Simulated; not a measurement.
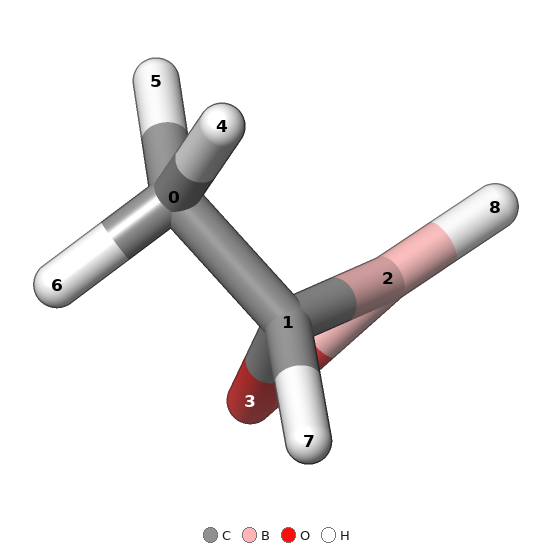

The picture shows the input geometry. Atoms are numbered from 0, in the order of the input.

Input file:

```yaml
crystal:
  periodic: [false, false, false]
  atoms:
    - {symbol: C, position_ang: [0.008813, 0.559783, -0.600537]}
    - {symbol: C, position_ang: [0.122004, -0.543707, -0.108977]}
    - {symbol: B, position_ang: [-0.360313, -0.401202, 0.967307]}
    - {symbol: O, position_ang: [1.013930, -0.240257, 0.993292]}
    - {symbol: H, position_ang: [-0.801800, 0.328710, -1.317302]}
    - {symbol: H, position_ang: [-0.304868, 1.536843, -0.032248]}
    - {symbol: H, position_ang: [1.019064, 0.653051, -0.861796]}
    - {symbol: H, position_ang: [0.438901, -1.539928, -0.642093]}
    - {symbol: H, position_ang: [-1.135732, -0.353293, 1.602354]}
basis:
  gaussian: {orbitals: def2-SVP}
hamiltonian: {xc: pbe, dispersion: d4}
relax: {f_tol: 0.03, max_steps: 250}
```

It was started with:

```sh
dft run in.yaml --threads 2 --pin off --events-out ev --progress --plain --max-ram 4352MiB
```

What the program printed (its end):

```
mean field -4868.58727675 eV, -178.9172823735 hartree, gradient 1.3e-5 eV, S^2 0.000000; 1 other end points of the search recorded, 0 dependent functions left out
the calculation of the forces begins
reference -4868.58730794 eV, -178.9172835199 hartree; 15, 15 occupied and 66, 66 virtual orbitals, 903 factors
Total energy: -4868.71315779 eV, -178.9219084166 hartree
Atom 0 at     0.079631     0.696042    -0.906112 Å, force     0.012058    -0.007674    -0.003766 eV/Å
Atom 1 at     0.094072    -0.537830    -0.042194 Å, force    -0.002718     0.001527    -0.012262 eV/Å
Atom 2 at    -0.433792    -0.618035     1.391391 Å, force     0.012867    -0.000624     0.001340 eV/Å
Atom 3 at     0.880412    -0.394804     1.269320 Å, force    -0.007908     0.001465     0.012388 eV/Å
Atom 4 at    -0.631915     0.549546    -1.745608 Å, force    -0.000197    -0.004782     0.002236 eV/Å
Atom 5 at    -0.241537     1.596948    -0.347295 Å, force    -0.002166     0.002143     0.006040 eV/Å
Atom 6 at     1.078601     0.899454    -1.347553 Å, force    -0.001180     0.008150    -0.007116 eV/Å
Atom 7 at     0.399620    -1.464248    -0.565913 Å, force    -0.008772     0.001258     0.001987 eV/Å
Atom 8 at    -1.225092    -0.727073     2.293963 Å, force    -0.001984    -0.001461    -0.000847 eV/Å
Dipole moment:    -0.167128     0.010822    -0.218593 e Å
```

Time and hardware: the calculation behind this (9 atoms in its input) needed 13 s of wall time on 2 threads of Arm Neoverse V2. The host was shared with other jobs. The program was a development build.
